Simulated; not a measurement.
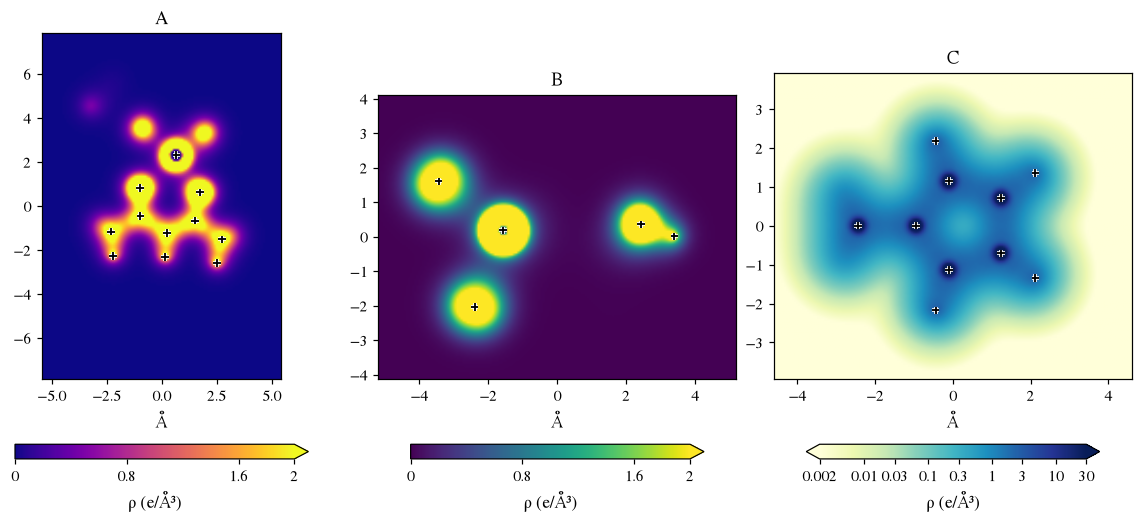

The electron density of 3 systems, each on a plane through atoms (crosses mark nuclei in the plane).

Method: RKS PBE0-D4/def2-TZVP.

System 1: Cl$_{6}$H$_{3}$N$_{3}$Sn$_{3}$, the plane of atoms Cl10, Sn9 and Cl11. Geometry: PBE-D4/def2-SVP; core potentials replace the inner electrons of Sn.

```xyz
15

Sn   -1.9342   -0.4907   -0.5114
Cl   -4.2303   -0.0130   -0.3647
Cl   -1.7310   -2.4268   -1.8564
N    -0.9682    1.1334   -1.3009
Sn    1.0661    1.3253   -1.1613
Cl    2.2281   -0.0265   -2.7173
Cl    1.6568    3.5487   -1.6401
N     1.5608    0.9185    0.7837
Sn    0.8199   -0.7312    1.7441
Cl    1.1753   -0.4900    4.0539
Cl    1.8924   -2.7386    1.0978
N    -1.1953   -0.7466    1.3812
H    -1.2784    1.2986   -2.2719
H     2.5800    0.9943    0.9232
H    -1.6420   -1.5554    1.8399
```

System 2: C$_{6}$H$_{7}$Br$_{3}$Ti, the plane of atoms C2, C4 and H11. Geometry: r2SCAN-D4/def2-SVP.

```yaml
atoms:
  - { symbol: Ti, position_ang: [-0.3150, -0.4424, -1.3670] }
  - { symbol: C, position_ang: [0.3673, 0.5100, 0.6804] }
  - { symbol: C, position_ang: [1.2426, 1.7200, 0.6934] }
  - { symbol: C, position_ang: [-1.0594, 0.4946, 0.6646] }
  - { symbol: C, position_ang: [-1.4968, -0.8522, 0.6194] }
  - { symbol: C, position_ang: [-0.3441, -1.6868, 0.6236] }
  - { symbol: C, position_ang: [0.7979, -0.8503, 0.6697] }
  - { symbol: H, position_ang: [2.2148, 1.5117, 0.2240] }
  - { symbol: H, position_ang: [1.4310, 2.0438, 1.7315] }
  - { symbol: H, position_ang: [0.7711, 2.5584, 0.1598] }
  - { symbol: H, position_ang: [-1.6990, 1.3764, 0.6420] }
  - { symbol: H, position_ang: [-2.5303, -1.1911, 0.5440] }
  - { symbol: H, position_ang: [-0.3428, -2.7745, 0.5512] }
  - { symbol: H, position_ang: [1.8358, -1.1815, 0.6496] }
  - { symbol: Br, position_ang: [1.8577, -0.6214, -2.3244] }
  - { symbol: Br, position_ang: [-1.1725, 1.5547, -2.3401] }
  - { symbol: Br, position_ang: [-1.5583, -2.1694, -2.4219] }
```

System 3: C$_{10}$H$_{14}$O$_{6}$W, the plane of atoms W1, O18 and C19. Geometry: PBE-D4/def2-SVP; core potentials replace the inner electrons of W; not at a stationary point (largest force 1.4 eV/Å).

```xyz
31

W     1.3708    0.0141    1.3824
O     1.1466   -0.1066    3.0952
O     3.0834    0.1499    1.1662
O    -0.8428   -0.0359    1.0592
C    -1.6845    0.8846    0.8198
C    -3.1200    0.4580    0.6360
C    -1.3331    2.2631    0.7337
C    -0.0336    2.7399    0.9221
C     0.2844    4.2067    0.8578
O     1.0010    1.9876    1.1654
H    -3.7894    1.2932    0.3603
H    -3.1686   -0.3330   -0.1396
H    -3.4808   -0.0023    1.5792
H    -2.1247    2.9951    0.5262
H    -0.6089    4.8256    0.6569
H     1.0447    4.3815    0.0687
H     0.7470    4.5222    1.8161
O     1.1764   -1.9650    1.0312
C     0.9516   -2.7305    0.0020
C     0.9026   -4.1948    0.3341
C     0.7683   -2.2690   -1.3037
C     0.8394   -0.8929   -1.6680
C     0.6623   -0.4830   -3.1092
O     1.0601    0.0388   -0.8336
H     0.7164   -4.8248   -0.5545
H     1.8609   -4.4939    0.8072
H     0.1097   -4.3719    1.0900
H     0.5766   -3.0113   -2.0896
H     0.3953   -1.3270   -3.7709
H     1.6054   -0.0222   -3.4693
H    -0.1167    0.3036   -3.1714
```

Match each panel to its system.

Answer. Panel A is system 3, C$_{10}$H$_{14}$O$_{6}$W: the plane holds W, O, C and H. C–O (1.27 Å): the density is about 2.9 e/Å³ at the midpoint. Panel B is system 1, Cl$_{6}$H$_{3}$N$_{3}$Sn$_{3}$: the plane holds N, Sn, Cl and H. Sn–Cl (2.35 Å): the density is about 0.6 e/Å³ at the midpoint. Panel C is system 2, C$_{6}$H$_{7}$Br$_{3}$Ti: the plane holds C and H. C–C (1.42 Å): the density is about 2 e/Å³ at the midpoint.

Cost: 3 timed runs behind this (PBE0-D4/def2-TZVP single point; inputs of 15 to 31 atoms) needed 4.6 to 15 s of wall time each, on one NVIDIA H100 GPU, with 2 threads of AMD EPYC 7R13. Launch command of the longest: `dft run in.yaml --threads 2 --pin off --events-out ev --progress --plain --max-ram 32768MiB --backend cuda --devices 0, --max-vram 18GiB`. The hosts and some GPUs were shared with other jobs. The program was a development build.
